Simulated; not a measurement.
Molecular dynamics of SiH$_{3}$Cl$_{3}$O (part 1 of 4)

The run: molecular dynamics of SiH$_{3}$Cl$_{3}$O. Method and program: UKS PBE-D4/def2-SVP.

It belongs to a series of runs on one base structure; here: dynamics from the highest image of the converged band. Figures and captions count atoms from 1; the log counts them from 0 in places.

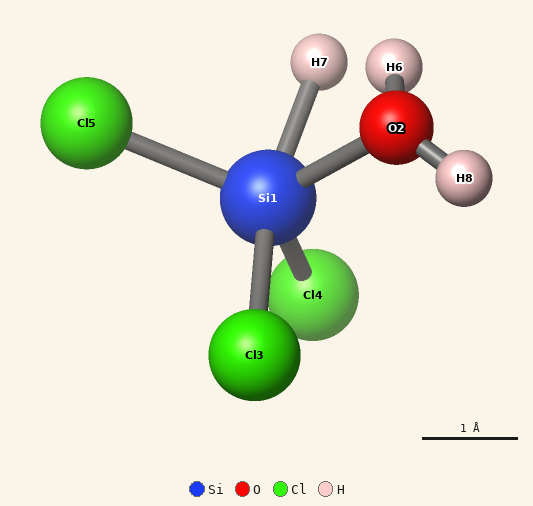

**Figure 1.** The input geometry (ball-and-stick view, seen at a tilt; atoms are numbered from 1 in the order of the input).

### Input
```yaml
crystal:
  periodic: [false, false, false]
  atoms:
    - { symbol: Si, position_ang: [-0.538079, 0.119617, 0.036209] }
    - { symbol: O, position_ang: [1.12291, -0.668046, -0.205849] }
    - { symbol: Cl, position_ang: [-1.188152, -0.591818, -1.848427] }
    - { symbol: Cl, position_ang: [-0.777372, 2.163057, -0.29089] }
    - { symbol: Cl, position_ang: [-1.897823, -0.828685, 1.282757] }
    - { symbol: H, position_ang: [1.239691, 0.00075, 0.731922] }
    - { symbol: H, position_ang: [0.447925, 0.489637, 1.365261] }
    - { symbol: H, position_ang: [1.590899, -0.684511, -1.070884] }
magnetization:
  spin_polarized: true
basis:
  gaussian: { orbitals: def2-SVP }
hamiltonian:
  xc: pbe
  dispersion: d4
md:
  timestep: 0.5
  n_steps: 200
  ensemble: nve
  temperature: 100.0
  initial_velocities: maxwell_boltzmann
  seed: 8675
```

Machine: 4 threads of Arm Neoverse N1, 16 GiB of memory available, shared host.

Launched with:
```bash
dft run input.yaml --threads 4 --pin off --max-ram 5120MiB --backend cpu --events-out ev --progress --plain --runs-dir out
```

### Log
```
Engine: dft, aarch64-unknown-linux-gnu
Functional definition: PBE
  parameter kappa = 0.804
  parameter beta = 0.06672455060314922
  exchange = pbe_x(kappa = kappa, mu = beta*pi^2/3)
  correlation = pbe_c(beta = beta)
1098 factors; their error is unknown
mean field evaluation 1: about -47502.6606 eV, gradient 3.3e1 eV
mean field evaluation 2: about -47486.0644 eV, gradient 7.3e1 eV
mean field evaluation 4: about -47506.5187 eV, gradient 2.5e0 eV
mean field evaluation 8: about -47506.5565 eV, gradient 4.9e-2 eV
mean field evaluation 16: about -47506.4831 eV, gradient 6.4e-5 eV
mean field -47506.48308808 eV, -1745.8310524362 hartree, gradient 6.4e-5 eV, S^2 0.000000; 0 other end points of the search recorded, 0 dependent functions left out
the calculation of the forces begins
reference -47506.48311684 eV, -1745.8310534932 hartree; 38, 38 occupied and 63, 63 virtual orbitals, 1098 factors
md step     0: t =     0.00 fs  T =   100.0 K  F+E_penalty+E_count = -47506.75682421 eV  E_kin = 0.077556 eV  conserved = -47506.67926821 eV  (27 SCF iters)
these checks for a lower state are left out or cut short: starts, cluster_reference, orbital_swaps, neighbouring_geometries, increment
1098 factors; their error is unknown
mean field -47506.48249472 eV, -1745.8310306305 hartree, gradient 6.5e-6 eV, S^2 0.000000; 0 other end points of the search recorded, 0 dependent functions left out
the calculation of the forces begins
reference -47506.48252352 eV, -1745.8310316888 hartree; 38, 38 occupied and 63, 63 virtual orbitals, 1098 factors
md step     1: t =     0.50 fs  T =    99.1 K  F+E_penalty+E_count = -47506.75611326 eV  E_kin = 0.076852 eV  conserved = -47506.67926134 eV  (32 SCF iters)
[... from here on the SCF iterations and repeated set-up lines of each step are left out, up to the last step ...]
md step     2: t =     1.00 fs  T =    96.5 K  F+E_penalty+E_count = -47506.75410266 eV  E_kin = 0.074858 eV  conserved = -47506.67924507 eV  (32 SCF iters)
md step     3: t =     1.50 fs  T =    92.6 K  F+E_penalty+E_count = -47506.75104255 eV  E_kin = 0.071821 eV  conserved = -47506.67922169 eV  (32 SCF iters)
md step     4: t =     2.00 fs  T =    87.8 K  F+E_penalty+E_count = -47506.74729718 eV  E_kin = 0.068103 eV  conserved = -47506.67919420 eV  (32 SCF iters)
md step     5: t =     2.50 fs  T =    82.7 K  F+E_penalty+E_count = -47506.74329595 eV  E_kin = 0.064130 eV  conserved = -47506.67916599 eV  (31 SCF iters)
md step     6: t =     3.00 fs  T =    77.8 K  F+E_penalty+E_count = -47506.73947966 eV  E_kin = 0.060340 eV  conserved = -47506.67914009 eV  (31 SCF iters)
md step     7: t =     3.50 fs  T =    73.7 K  F+E_penalty+E_count = -47506.73625306 eV  E_kin = 0.057134 eV  conserved = -47506.67911863 eV  (31 SCF iters)
md step     8: t =     4.00 fs  T =    70.7 K  F+E_penalty+E_count = -47506.73395116 eV  E_kin = 0.054849 eV  conserved = -47506.67910261 eV  (31 SCF iters)
md step     9: t =     4.50 fs  T =    69.3 K  F+E_penalty+E_count = -47506.73282289 eV  E_kin = 0.053731 eV  conserved = -47506.67909186 eV  (31 SCF iters)
md step    10: t =     5.00 fs  T =    69.6 K  F+E_penalty+E_count = -47506.73303161 eV  E_kin = 0.053946 eV  conserved = -47506.67908602 eV  (31 SCF iters)
md step    11: t =     5.50 fs  T =    71.7 K  F+E_penalty+E_count = -47506.73466589 eV  E_kin = 0.055582 eV  conserved = -47506.67908393 eV  (31 SCF iters)
md step    12: t =     6.00 fs  T =    75.7 K  F+E_penalty+E_count = -47506.73775733 eV  E_kin = 0.058673 eV  conserved = -47506.67908410 eV  (31 SCF iters)
md step    13: t =     6.50 fs  T =    81.5 K  F+E_penalty+E_count = -47506.74230052 eV  E_kin = 0.063215 eV  conserved = -47506.67908580 eV  (31 SCF iters)
md step    14: t =     7.00 fs  T =    89.2 K  F+E_penalty+E_count = -47506.74827027 eV  E_kin = 0.069183 eV  conserved = -47506.67908749 eV  (30 SCF iters)
md step    15: t =     7.50 fs  T =    98.7 K  F+E_penalty+E_count = -47506.75564176 eV  E_kin = 0.076554 eV  conserved = -47506.67908792 eV  (30 SCF iters)
md step    16: t =     8.00 fs  T =   110.0 K  F+E_penalty+E_count = -47506.76441157 eV  E_kin = 0.085325 eV  conserved = -47506.67908627 eV  (30 SCF iters)
md step    17: t =     8.50 fs  T =   123.2 K  F+E_penalty+E_count = -47506.77461896 eV  E_kin = 0.095538 eV  conserved = -47506.67908119 eV  (31 SCF iters)
md step    18: t =     9.00 fs  T =   138.3 K  F+E_penalty+E_count = -47506.78636700 eV  E_kin = 0.107295 eV  conserved = -47506.67907214 eV  (30 SCF iters)
md step    19: t =     9.50 fs  T =   155.7 K  F+E_penalty+E_count = -47506.79983329 eV  E_kin = 0.120774 eV  conserved = -47506.67905952 eV  (31 SCF iters)
md step    20: t =    10.00 fs  T =   175.6 K  F+E_penalty+E_count = -47506.81526725 eV  E_kin = 0.136223 eV  conserved = -47506.67904466 eV  (31 SCF iters)
md step    21: t =    10.50 fs  T =   198.5 K  F+E_penalty+E_count = -47506.83297290 eV  E_kin = 0.153944 eV  conserved = -47506.67902870 eV  (31 SCF iters)
md step    22: t =    11.00 fs  T =   224.7 K  F+E_penalty+E_count = -47506.85328479 eV  E_kin = 0.174271 eV  conserved = -47506.67901379 eV  (30 SCF iters)
md step    23: t =    11.50 fs  T =   254.7 K  F+E_penalty+E_count = -47506.87653185 eV  E_kin = 0.197528 eV  conserved = -47506.67900421 eV  (30 SCF iters)
md step    24: t =    12.00 fs  T =   288.8 K  F+E_penalty+E_count = -47506.90297014 eV  E_kin = 0.223960 eV  conserved = -47506.67901003 eV  (30 SCF iters)
md step    25: t =    12.50 fs  T =   327.0 K  F+E_penalty+E_count = -47506.93265556 eV  E_kin = 0.253613 eV  conserved = -47506.67904297 eV  (29 SCF iters)
md step    26: t =    13.00 fs  T =   369.0 K  F+E_penalty+E_count = -47506.96531103 eV  E_kin = 0.286209 eV  conserved = -47506.67910168 eV  (30 SCF iters, 3 dispersion substeps)
md step    27: t =    13.50 fs  T =   414.1 K  F+E_penalty+E_count = -47507.00035246 eV  E_kin = 0.321189 eV  conserved = -47506.67916373 eV  (30 SCF iters, 3 dispersion substeps)
md step    28: t =    14.00 fs  T =   461.6 K  F+E_penalty+E_count = -47507.03718145 eV  E_kin = 0.357982 eV  conserved = -47506.67919938 eV  (29 SCF iters, 3 dispersion substeps)
md step    29: t =    14.50 fs  T =   511.2 K  F+E_penalty+E_count = -47507.07565456 eV  E_kin = 0.396475 eV  conserved = -47506.67917916 eV  (29 SCF iters, 3 dispersion substeps)
md step    30: t =    15.00 fs  T =   564.0 K  F+E_penalty+E_count = -47507.11648069 eV  E_kin = 0.437379 eV  conserved = -47506.67910138 eV  (29 SCF iters, 3 dispersion substeps)
md step    31: t =    15.50 fs  T =   621.7 K  F+E_penalty+E_count = -47507.16117633 eV  E_kin = 0.482166 eV  conserved = -47506.67900988 eV  (30 SCF iters, 3 dispersion substeps)
md step    32: t =    16.00 fs  T =   686.4 K  F+E_penalty+E_count = -47507.21133904 eV  E_kin = 0.532357 eV  conserved = -47506.67898216 eV  (30 SCF iters, 3 dispersion substeps)
md step    33: t =    16.50 fs  T =   758.7 K  F+E_penalty+E_count = -47507.26748147 eV  E_kin = 0.588409 eV  conserved = -47506.67907210 eV  (31 SCF iters, 3 dispersion substeps)
md step    34: t =    17.00 fs  T =   836.8 K  F+E_penalty+E_count = -47507.32824289 eV  E_kin = 0.648985 eV  conserved = -47506.67925818 eV  (31 SCF iters, 3 dispersion substeps)
md step    35: t =    17.50 fs  T =   917.1 K  F+E_penalty+E_count = -47507.39070924 eV  E_kin = 0.711257 eV  conserved = -47506.67945258 eV  (32 SCF iters, 3 dispersion substeps)
md step    36: t =    18.00 fs  T =   995.6 K  F+E_penalty+E_count = -47507.45173144 eV  E_kin = 0.772166 eV  conserved = -47506.67956545 eV  (32 SCF iters, 3 dispersion substeps)
md step    37: t =    18.50 fs  T =  1069.9 K  F+E_penalty+E_count = -47507.50934092 eV  E_kin = 0.829779 eV  conserved = -47506.67956213 eV  (31 SCF iters, 3 dispersion substeps)
md step    38: t =    19.00 fs  T =  1139.7 K  F+E_penalty+E_count = -47507.56336982 eV  E_kin = 0.883897 eV  conserved = -47506.67947322 eV  (31 SCF iters, 3 dispersion substeps)
md step    39: t =    19.50 fs  T =  1206.5 K  F+E_penalty+E_count = -47507.61504035 eV  E_kin = 0.935678 eV  conserved = -47506.67936265 eV  (31 SCF iters, 3 dispersion substeps)
md step    40: t =    20.00 fs  T =  1272.2 K  F+E_penalty+E_count = -47507.66597683 eV  E_kin = 0.986685 eV  conserved = -47506.67929212 eV  (30 SCF iters, 3 dispersion substeps)
md step    41: t =    20.50 fs  T =  1338.3 K  F+E_penalty+E_count = -47507.71726424 eV  E_kin = 1.037962 eV  conserved = -47506.67930249 eV  (30 SCF iters, 3 dispersion substeps)
md step    42: t =    21.00 fs  T =  1404.7 K  F+E_penalty+E_count = -47507.76884179 eV  E_kin = 1.089432 eV  conserved = -47506.67940971 eV  (29 SCF iters, 3 dispersion substeps)
md step    43: t =    21.50 fs  T =  1469.4 K  F+E_penalty+E_count = -47507.81922726 eV  E_kin = 1.139630 eV  conserved = -47506.67959677 eV  (29 SCF iters, 3 dispersion substeps)
md step    44: t =    22.00 fs  T =  1529.1 K  F+E_penalty+E_count = -47507.86571187 eV  E_kin = 1.185911 eV  conserved = -47506.67980115 eV  (30 SCF iters, 3 dispersion substeps)
md step    45: t =    22.50 fs  T =  1580.0 K  F+E_penalty+E_count = -47507.90530041 eV  E_kin = 1.225376 eV  conserved = -47506.67992457 eV  (30 SCF iters, 3 dispersion substeps)
md step    46: t =    23.00 fs  T =  1619.9 K  F+E_penalty+E_count = -47507.93623020 eV  E_kin = 1.256342 eV  conserved = -47506.67988841 eV  (29 SCF iters, 3 dispersion substeps)
md step    47: t =    23.50 fs  T =  1649.7 K  F+E_penalty+E_count = -47507.95914453 eV  E_kin = 1.279436 eV  conserved = -47506.67970857 eV  (30 SCF iters, 3 dispersion substeps)
md step    48: t =    24.00 fs  T =  1672.6 K  F+E_penalty+E_count = -47507.97676533 eV  E_kin = 1.297238 eV  conserved = -47506.67952708 eV  (30 SCF iters, 3 dispersion substeps)
md step    49: t =    24.50 fs  T =  1692.0 K  F+E_penalty+E_count = -47507.99178017 eV  E_kin = 1.312273 eV  conserved = -47506.67950716 eV  (30 SCF iters, 3 dispersion substeps)
md step    50: t =    25.00 fs  T =  1708.2 K  F+E_penalty+E_count = -47508.00447240 eV  E_kin = 1.324793 eV  conserved = -47506.67967941 eV  (29 SCF iters, 3 dispersion substeps)
md step    51: t =    25.50 fs  T =  1718.0 K  F+E_penalty+E_count = -47508.01230857 eV  E_kin = 1.332400 eV  conserved = -47506.67990835 eV  (29 SCF iters, 3 dispersion substeps)
md step    52: t =    26.00 fs  T =  1717.4 K  F+E_penalty+E_count = -47508.01195967 eV  E_kin = 1.331941 eV  conserved = -47506.68001907 eV  (29 SCF iters, 3 dispersion substeps)
md step    53: t =    26.50 fs  T =  1704.5 K  F+E_penalty+E_count = -47508.00190561 eV  E_kin = 1.321965 eV  conserved = -47506.67994082 eV  (29 SCF iters, 3 dispersion substeps)
md step    54: t =    27.00 fs  T =  1681.1 K  F+E_penalty+E_count = -47507.98354747 eV  E_kin = 1.303824 eV  conserved = -47506.67972314 eV  (29 SCF iters, 3 dispersion substeps)
md step    55: t =    27.50 fs  T =  1651.7 K  F+E_penalty+E_count = -47507.96045166 eV  E_kin = 1.280982 eV  conserved = -47506.67946938 eV  (29 SCF iters, 3 dispersion substeps)
md step    56: t =    28.00 fs  T =  1621.3 K  F+E_penalty+E_count = -47507.93670790 eV  E_kin = 1.257438 eV  conserved = -47506.67926955 eV  (29 SCF iters, 3 dispersion substeps)
md step    57: t =    28.50 fs  T =  1594.1 K  F+E_penalty+E_count = -47507.91550993 eV  E_kin = 1.236337 eV  conserved = -47506.67917278 eV  (31 SCF iters, 3 dispersion substeps)
md step    58: t =    29.00 fs  T =  1572.1 K  F+E_penalty+E_count = -47507.89841853 eV  E_kin = 1.219231 eV  conserved = -47506.67918745 eV  (30 SCF iters, 3 dispersion substeps)
md step    59: t =    29.50 fs  T =  1555.0 K  F+E_penalty+E_count = -47507.88525087 eV  E_kin = 1.205971 eV  conserved = -47506.67928026 eV  (31 SCF iters, 3 dispersion substeps)
md step    60: t =    30.00 fs  T =  1541.1 K  F+E_penalty+E_count = -47507.87459423 eV  E_kin = 1.195221 eV  conserved = -47506.67937279 eV  (30 SCF iters, 3 dispersion substeps)
md step    61: t =    30.50 fs  T =  1528.8 K  F+E_penalty+E_count = -47507.86503344 eV  E_kin = 1.185670 eV  conserved = -47506.67936345 eV  (30 SCF iters, 3 dispersion substeps)
md step    62: t =    31.00 fs  T =  1518.3 K  F+E_penalty+E_count = -47507.85673027 eV  E_kin = 1.177539 eV  conserved = -47506.67919094 eV  (30 SCF iters, 3 dispersion substeps)
md step    63: t =    31.50 fs  T =  1513.0 K  F+E_penalty+E_count = -47507.85231946 eV  E_kin = 1.173410 eV  conserved = -47506.67890916 eV  (30 SCF iters, 3 dispersion substeps)
md step    64: t =    32.00 fs  T =  1518.0 K  F+E_penalty+E_count = -47507.85602621 eV  E_kin = 1.177335 eV  conserved = -47506.67869151 eV  (30 SCF iters, 3 dispersion substeps)
md step    65: t =    32.50 fs  T =  1537.5 K  F+E_penalty+E_count = -47507.87108601 eV  E_kin = 1.192388 eV  conserved = -47506.67869792 eV  (31 SCF iters, 3 dispersion substeps)
md step    66: t =    33.00 fs  T =  1571.1 K  F+E_penalty+E_count = -47507.89740557 eV  E_kin = 1.218482 eV  conserved = -47506.67892368 eV  (30 SCF iters, 3 dispersion substeps)
md step    67: t =    33.50 fs  T =  1614.9 K  F+E_penalty+E_count = -47507.93163541 eV  E_kin = 1.252432 eV  conserved = -47506.67920352 eV  (30 SCF iters, 3 dispersion substeps)
md step    68: t =    34.00 fs  T =  1663.6 K  F+E_penalty+E_count = -47507.96959141 eV  E_kin = 1.290224 eV  conserved = -47506.67936708 eV  (29 SCF iters, 3 dispersion substeps)
md step    69: t =    34.50 fs  T =  1714.2 K  F+E_penalty+E_count = -47508.00879469 eV  E_kin = 1.329428 eV  conserved = -47506.67936670 eV  (27 SCF iters, 3 dispersion substeps)
md step    70: t =    35.00 fs  T =  1766.4 K  F+E_penalty+E_count = -47508.04924871 eV  E_kin = 1.369979 eV  conserved = -47506.67926952 eV  (27 SCF iters, 3 dispersion substeps)
md step    71: t =    35.50 fs  T =  1822.3 K  F+E_penalty+E_count = -47508.09244690 eV  E_kin = 1.413268 eV  conserved = -47506.67917881 eV  (27 SCF iters, 3 dispersion substeps)
md step    72: t =    36.00 fs  T =  1883.3 K  F+E_penalty+E_count = -47508.13975069 eV  E_kin = 1.460578 eV  conserved = -47506.67917290 eV  (29 SCF iters, 3 dispersion substeps)
md step    73: t =    36.50 fs  T =  1949.4 K  F+E_penalty+E_count = -47508.19116281 eV  E_kin = 1.511880 eV  conserved = -47506.67928260 eV  (29 SCF iters, 3 dispersion substeps)
md step    74: t =    37.00 fs  T =  2018.4 K  F+E_penalty+E_count = -47508.24486911 eV  E_kin = 1.565374 eV  conserved = -47506.67949498 eV  (29 SCF iters, 3 dispersion substeps)
md step    75: t =    37.50 fs  T =  2085.9 K  F+E_penalty+E_count = -47508.29748100 eV  E_kin = 1.617729 eV  conserved = -47506.67975207 eV  (29 SCF iters, 3 dispersion substeps)
md step    76: t =    38.00 fs  T =  2146.8 K  F+E_penalty+E_count = -47508.34495465 eV  E_kin = 1.664998 eV  conserved = -47506.67995676 eV  (28 SCF iters, 3 dispersion substeps)
md step    77: t =    38.50 fs  T =  2197.3 K  F+E_penalty+E_count = -47508.38411143 eV  E_kin = 1.704106 eV  conserved = -47506.68000587 eV  (29 SCF iters, 3 dispersion substeps)
md step    78: t =    39.00 fs  T =  2236.2 K  F+E_penalty+E_count = -47508.41419401 eV  E_kin = 1.734331 eV  conserved = -47506.67986316 eV  (29 SCF iters, 3 dispersion substeps)
md step    79: t =    39.50 fs  T =  2266.4 K  F+E_penalty+E_count = -47508.43732925 eV  E_kin = 1.757704 eV  conserved = -47506.67962521 eV  (29 SCF iters, 3 dispersion substeps)
md step    80: t =    40.00 fs  T =  2291.9 K  F+E_penalty+E_count = -47508.45701227 eV  E_kin = 1.777530 eV  conserved = -47506.67948182 eV  (28 SCF iters, 3 dispersion substeps)
md step    81: t =    40.50 fs  T =  2315.4 K  F+E_penalty+E_count = -47508.47528768 eV  E_kin = 1.795730 eV  conserved = -47506.67955769 eV  (30 SCF iters, 3 dispersion substeps)
md step    82: t =    41.00 fs  T =  2335.3 K  F+E_penalty+E_count = -47508.49094222 eV  E_kin = 1.811154 eV  conserved = -47506.67978814 eV  (27 SCF iters, 3 dispersion substeps)
md step    83: t =    41.50 fs  T =  2347.3 K  F+E_penalty+E_count = -47508.50044861 eV  E_kin = 1.820464 eV  conserved = -47506.67998479 eV  (27 SCF iters, 3 dispersion substeps)
md step    84: t =    42.00 fs  T =  2347.6 K  F+E_penalty+E_count = -47508.50074159 eV  E_kin = 1.820735 eV  conserved = -47506.68000611 eV  (27 SCF iters, 3 dispersion substeps)
md step    85: t =    42.50 fs  T =  2335.8 K  F+E_penalty+E_count = -47508.49136824 eV  E_kin = 1.811520 eV  conserved = -47506.67984841 eV  (28 SCF iters, 3 dispersion substeps)
md step    86: t =    43.00 fs  T =  2314.5 K  F+E_penalty+E_count = -47508.47463000 eV  E_kin = 1.795025 eV  conserved = -47506.67960490 eV  (28 SCF iters, 3 dispersion substeps)
md step    87: t =    43.50 fs  T =  2288.4 K  F+E_penalty+E_count = -47508.45419756 eV  E_kin = 1.774811 eV  conserved = -47506.67938622 eV  (28 SCF iters, 3 dispersion substeps)
md step    88: t =    44.00 fs  T =  2261.8 K  F+E_penalty+E_count = -47508.43339533 eV  E_kin = 1.754126 eV  conserved = -47506.67926890 eV  (28 SCF iters, 3 dispersion substeps)
md step    89: t =    44.50 fs  T =  2236.7 K  F+E_penalty+E_count = -47508.41399779 eV  E_kin = 1.734717 eV  conserved = -47506.67928047 eV  (28 SCF iters, 3 dispersion substeps)
md step    90: t =    45.00 fs  T =  2213.1 K  F+E_penalty+E_count = -47508.39579360 eV  E_kin = 1.716395 eV  conserved = -47506.67939821 eV  (28 SCF iters, 3 dispersion substeps)
md step    91: t =    45.50 fs  T =  2188.6 K  F+E_penalty+E_count = -47508.37693808 eV  E_kin = 1.697390 eV  conserved = -47506.67954825 eV  (28 SCF iters, 3 dispersion substeps)
md step    92: t =    46.00 fs  T =  2160.4 K  F+E_penalty+E_count = -47508.35510756 eV  E_kin = 1.675485 eV  conserved = -47506.67962228 eV  (28 SCF iters, 3 dispersion substeps)
md step    93: t =    46.50 fs  T =  2127.1 K  F+E_penalty+E_count = -47508.32918602 eV  E_kin = 1.649658 eV  conserved = -47506.67952796 eV  (28 SCF iters, 3 dispersion substeps)
md step    94: t =    47.00 fs  T =  2090.6 K  F+E_penalty+E_count = -47508.30063258 eV  E_kin = 1.621361 eV  conserved = -47506.67927145 eV  (28 SCF iters, 3 dispersion substeps)
md step    95: t =    47.50 fs  T =  2055.7 K  F+E_penalty+E_count = -47508.27331914 eV  E_kin = 1.594323 eV  conserved = -47506.67899580 eV  (28 SCF iters, 3 dispersion substeps)
md step    96: t =    48.00 fs  T =  2027.5 K  F+E_penalty+E_count = -47508.25136608 eV  E_kin = 1.572476 eV  conserved = -47506.67889009 eV  (27 SCF iters, 3 dispersion substeps)
md step    97: t =    48.50 fs  T =  2008.0 K  F+E_penalty+E_count = -47508.23635846 eV  E_kin = 1.557339 eV  conserved = -47506.67901965 eV  (28 SCF iters, 3 dispersion substeps)
md step    98: t =    49.00 fs  T =  1994.9 K  F+E_penalty+E_count = -47508.22640162 eV  E_kin = 1.547142 eV  conserved = -47506.67925916 eV  (28 SCF iters, 3 dispersion substeps)
md step    99: t =    49.50 fs  T =  1983.8 K  F+E_penalty+E_count = -47508.21793982 eV  E_kin = 1.538522 eV  conserved = -47506.67941747 eV  (27 SCF iters, 3 dispersion substeps)
md step   100: t =    50.00 fs  T =  1971.7 K  F+E_penalty+E_count = -47508.20858923 eV  E_kin = 1.529193 eV  conserved = -47506.67939642 eV  (28 SCF iters, 3 dispersion substeps)
md step   101: t =    50.50 fs  T =  1959.1 K  F+E_penalty+E_count = -47508.19866062 eV  E_kin = 1.519429 eV  conserved = -47506.67923202 eV  (27 SCF iters, 3 dispersion substeps)
```

Timing: the PBE-D4/def2-SVP dynamics run behind this (8 atoms in its input) took 8.2 min (wall time) on 4 threads of Arm Neoverse N1. The machine was shared, and the program was a development build.
